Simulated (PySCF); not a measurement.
## Geometry relaxation of GeH2

- system: GeH2
- method: RKS PBE0-D4/def2-TZVP, density fitting (PySCF 2.14.0)

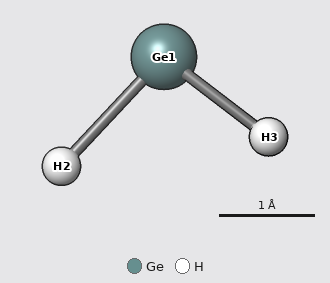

Figure 1. The starting structure (ball-and-stick view, seen at a tilt; atoms are numbered from 1 in the order of the input). Sticks mark near contacts.

Input file:
```python
import json, numpy as np
from pyscf import gto, scf, dft, mp, cc
EV, BOHR = 27.211386245988, 0.529177210903
mol = gto.M(atom="""
Ge -0.969097 -0.421530 -0.651333
H -0.946528 1.167823 -0.499951
H -0.809148 -0.586483 0.940353
""", basis="def2-tzvp", charge=0, spin=0, max_memory=7225, verbose=0)
def mean_field(mol, dm=None):
    mf = dft.RKS(mol, xc="pbe0").density_fit()
    mf.conv_tol = 1e-9; mf.grids.level = 4
    mf.kernel(dm0=dm)
    if not mf.converged: mf = mf.newton().run(mf.mo_coeff, mf.mo_occ)
    assert mf.converged
    return mf
def d4(mol):
    from pyscf.dispersion.dftd4 import DFTD4Dispersion
    real = gto.M(atom=[(mol.atom_pure_symbol(i), mol.atom_coord(i)) for i in range(3)], unit='B', charge=mol.charge, spin=None, basis='def2-svp', verbose=0)
    r = DFTD4Dispersion(real, xc="pbe0", atm=True).get_dispersion(grad=True); return r["energy"], r["gradient"]
def energy_and_gradient(mol, dm=None):
    mf = mean_field(mol, dm); e, g = d4(mol)
    return mf, (mf.e_tot + e) * EV, (mf.nuc_grad_method().kernel()[:3] + g) * EV / BOHR
out = {}
# rational-function steps on a BFGS-updated Hessian; the first Hessian (eV/A^2) comes from GFN2-xTB
H = np.load("h0.npy"); x = mol.atom_coords(unit="A").ravel(); dm = old = None; trust = 0.2; steps = []
for it in range(90):
    mol.set_geom_(x.reshape(-1, 3), unit="A"); mf, e, g = energy_and_gradient(mol, dm); g = g.ravel(); dm = mf.make_rdm1()
    print(f"relax step {it + 1}: E = {e:.6f} eV, largest force component {abs(g).max():.4f} eV/A", flush=True); steps.append([e, x.reshape(-1, 3).tolist(), (-g).reshape(-1, 3).tolist()])
    if abs(g).max() < 0.008: out['converged'] = True; break
    if old is not None:
        s, z = x - old[0], g - old[1]
        if s @ z > 1e-8: H = H + np.outer(z, z) / (s @ z) - np.outer(H @ s, H @ s) / (s @ H @ s)
        trust = max(0.03, trust / 2) if e > old[2] + 1e-4 else min(0.35, trust * 1.3)
    w, V = np.linalg.eigh(H); w = np.maximum(abs(w), 0.08); f = V.T @ g; M = np.diag(np.append(w, 0.0)); M[-1, :-1] = M[:-1, -1] = f
    dx = V @ (-f / (w - np.linalg.eigvalsh(M)[0])); big = np.linalg.norm(dx.reshape(-1, 3), axis=1).max(); dx *= min(1, trust / big)
    old = (x, g, e); x = x + dx
out.update(energy=e, forces=steps[-1][2], positions=steps[-1][1], steps=steps)
out['s2'] = mf.spin_square()[0]; out['nelec'] = mol.nelec
print(f"Total energy {out['energy']:.6f} eV, <S^2> {out['s2']:.4f}")
json.dump(out, open("out.json", "w"), default=float)
```

Hardware: 4 threads of Oxide Virtual Turin-like, 27 GiB of memory available, shared host.

Command:
```bash
OMP_NUM_THREADS=4 python run.py
```

Log:
```
relax step 1: E = -56541.893321 eV, largest force component 0.1905 eV/A
relax step 2: E = -56541.894281 eV, largest force component 0.0935 eV/A
relax step 3: E = -56541.894640 eV, largest force component 0.0046 eV/A
```

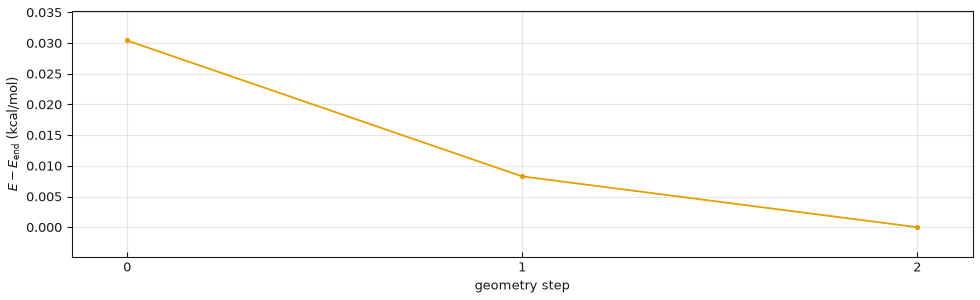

Figure 2. Progress of the relaxation, step by step (the first geometry is step 0 here and step 1 in the log). Over 2 geometry steps the energy falls by 0.03 kcal/mol. The largest force component goes from 0.19 to 0.0046 eV/Å. The largest moves after the best rigid fit, 0.007 Å, are those of Ge1 and H3. Largest moves by element: H 0.007 Å, Ge 0.007 Å. Distances before and after: Ge1–H3 1.608 → 1.595 Å. (Atoms are counted from 1 in the order of the input.)

```
Total energy -56541.894640 eV, <S^2> 0.0000
```

Trajectory as extended XYZ (Å, eV, eV/Å), 3 frames, from step=1 to step=3:
```
3
Properties=species:S:1:pos:R:3:forces:R:3 step=1 energy=-56541.89332
Ge   -0.9691   -0.4215   -0.6513    0.0193   0.0175   0.1905
H    -0.9465    1.1678   -0.5000   -0.0012  -0.0282  -0.0107
H    -0.8091   -0.5865    0.9404   -0.0181   0.0106  -0.1798
3
Properties=species:S:1:pos:R:3:forces:R:3 step=2 energy=-56541.89428
Ge   -0.9682   -0.4219   -0.6426   -0.0089  -0.0072  -0.0879
H    -0.9463    1.1639   -0.4973   -0.0005   0.0247  -0.0056
H    -0.8103   -0.5822    0.9289    0.0094  -0.0175   0.0935
3
Properties=species:S:1:pos:R:3:forces:R:3 step=3 energy=-56541.89464
Ge   -0.9684   -0.4216   -0.6443    0.0002   0.0035   0.0015
H    -0.9466    1.1664   -0.5006    0.0000  -0.0046   0.0004
H    -0.8098   -0.5851    0.9339   -0.0002   0.0010  -0.0019
```

Summary:

- outcome: converged
- total energy: −56541.8946 eV
- largest force (length of the vector) at the end: 0.005 eV/Å
- wall time: 3.5 s (CPU time 10 s)
- peak memory: 0.57 GiB
